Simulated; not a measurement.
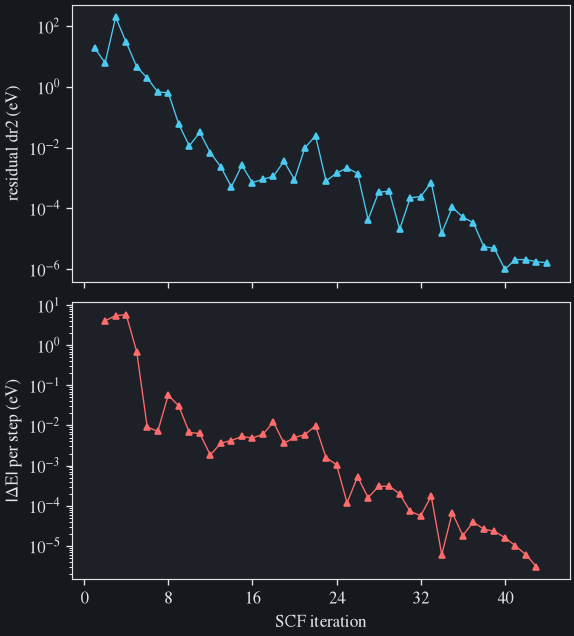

The plot shows the SCF iterations of a calculation: density residual dr2, step-to-step change of the Harris–Foulkes energy. Energy differences below 3 × 10⁻⁶ eV aren't drawn.

CeMgBeAg (defect cell, 4 atoms in the cell), run with an electronic-structure code.

```
crystal:
  lattice:
    - [0.003578, 3.524576, 3.507702]
    - [3.513844, 0.001323, 3.509956]
    - [3.510298, 3.523286, 0.004869]
  atoms:
    - { symbol: Ce, position: [0.470125, 0.518393, 0.48578], spin: 0.8, spin_axis: [0, 0, 1] }
    - { symbol: Ag, position: [0.990289, 0.997936, 0.024344] }
    - { symbol: Mg, position: [0.26211, 0.224737, 0.257276] }
    - { symbol: Be, position: [0.736836, 0.751878, 0.769927] }
kpoints:
  mp_grid: { grid: [5, 5, 5], shift: [0.0, 0.0, 0.5] }
magnetization:
  noncollinear: true
  spin_orbit: true
scf:
  occupations: { method: cold, width: 0.047 }
hamiltonian:
  pseudopotentials: { kind: paw_fr }
  xc: pbe
basis:
  ecutwfc: 420
output:
  forces: true
  stress: true
  eigenvalues: true
```

Command:
```bash
dft run input.yaml --threads 1 --pin off --max-ram 2560MiB --backend cpu --events-out ev --progress --plain --runs-dir out
```

Did the calculation converge?

It did not finish: the time limit cut it off after 44 iterations. The residual first shoots up to about 200 at step 3. It then comes down slowly and unevenly, and has reached only 1.6 × 10⁻⁶ when the run stops. The program keeps the magnetisation out of the quasi-Newton mixer until iteration 10 and then restarts the mixer with it.

The run behind this (4 atoms in its input) was stopped at its time limit after 14 min of wall time on one thread of Intel Xeon Platinum 8259CL (Skylake/Cascade Lake). The host was shared, so the time is rough. The program was a development build.
